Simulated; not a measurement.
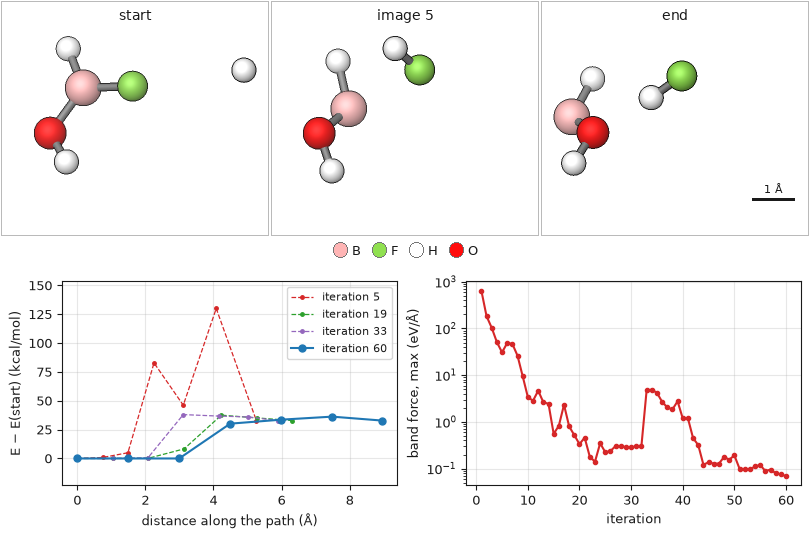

A nudged-elastic-band calculation for BH3OF (multiplicity 2), made up at the start of BH$_{2}$OF and H. Images are numbered from 0 (start) to 6 (end). The plot follows the band through its iterations. A ball-and-stick model, seen at a tilt.

Level of theory: UKS PBE0/def2-SVP. Run with 5 movable images; climbing image; force threshold 0.03 eV/Å; iteration limit 60; starting path through a guess of the saddle point.

> Did the band converge, and can the barrier be trusted?

The result isn't final. The band hadn't converged when the run stopped after 60 iterations. The largest component of the band force went from 640 to 0.069 eV/Å. The barrier read from it is provisional, though the highest image hardly moved in the last two iterations. The first iteration put the highest image at 2178.9 kcal/mol. Forward barrier 36.3 kcal/mol, backward barrier 3.4 kcal/mol, with image 5 at the top; the reaction energy is +32.9 kcal/mol.

Limits of the set-up: the start holds two separate molecules, 3.1 Å apart at their closest, whose relative position is a soft coordinate and is computed without a dispersion correction.

The PBE0/def2-SVP path search behind this (6 atoms in its input) lasted 5 min of wall time on 2 threads of Arm Neoverse V1, with a peak memory of 0.12 GiB. Launch command: `dft run input.yaml --threads 2 --pin off --max-ram 3072MiB --backend cpu --events-out ev --progress --plain --runs-dir out`. The host was shared, and the program was a development build.
